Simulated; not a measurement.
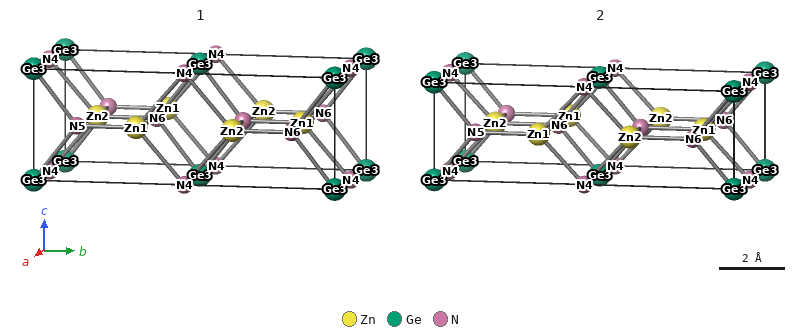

Two geometries of a crystal of Zn$_{2}$GeN$_{3}$ (a generated structure, set up in Cmmm) (coarse preliminary run), drawn at one scale. One is the start of a relaxation, the other its converged end. A ball-and-stick model of the conventional cell (2 times the calculation's cell), seen slightly off an axis. Lengths and directions refer to the drawn axes.

These are results of DFT PBE, scalar-relativistic, plane waves, PAW, not measurements. Settings: plane-wave cutoff 420 eV; k-point mesh 4 × 4 × 6; occupations gaussian; smearing width 0.1 eV; no spin polarisation; cell and atoms relaxed; force threshold 0.04 eV/Å; at most 70 steps.

### Which of the two is the end point?

Structure 2 is the relaxed one. The largest moves relative to the cell, 0.069 Å, are those of Zn1 and Zn2. Zn1 goes along +b. Largest moves by element: Zn 0.069 Å, N 0.056 Å. Ge stays in place. The drawn cell changes as follows: a 4.453 → 4.380 Å (−1.6 %), b 9.573 → 9.535 Å (−0.4 %), c 3.494 → 3.058 Å (−12.5 %); the volume changes by −14.2 %. Some distances before and after: Zn1–N4 2.320 → 2.109 Å, Ge3–N5 2.220 → 2.013 Å, Zn1–N5 1.890 → 2.007 Å, Zn1–N6 2.232 → 2.195 Å. Among the angles between lasting bonds that change: N5–Ge3–N5 103.8° → 98.9°, Ge3–N6–Ge3 103.8° → 98.9°, N5–Ge3–N6 76.2° → 81.1°. The space group stays Cmmm (No. 65). Over 5 accepted moves (6 points after the start) the energy falls by 218 meV per atom. Largest force component: 2.1 eV/Å at the start, 0.0037 eV/Å at the end. Pressure: −13.99 GPa at the start and −0.19 GPa at the end. The SCF was repeated once at an unchanged geometry on a basis and grid sized afresh for the cell, which shifted the energy by 2.6 meV per atom at most.

Cost: the PBE cell relaxation behind this (6 atoms in its input) took 19 s of wall time on one thread of Intel Xeon 6975P-C (Granite Rapids), with a peak memory of 0.45 GiB. The command was `dft run input.yaml --threads 1 --pin off --max-ram 2560MiB --backend cpu --events-out ev --progress --plain --runs-dir out`. The host was shared, and the program was a development build.
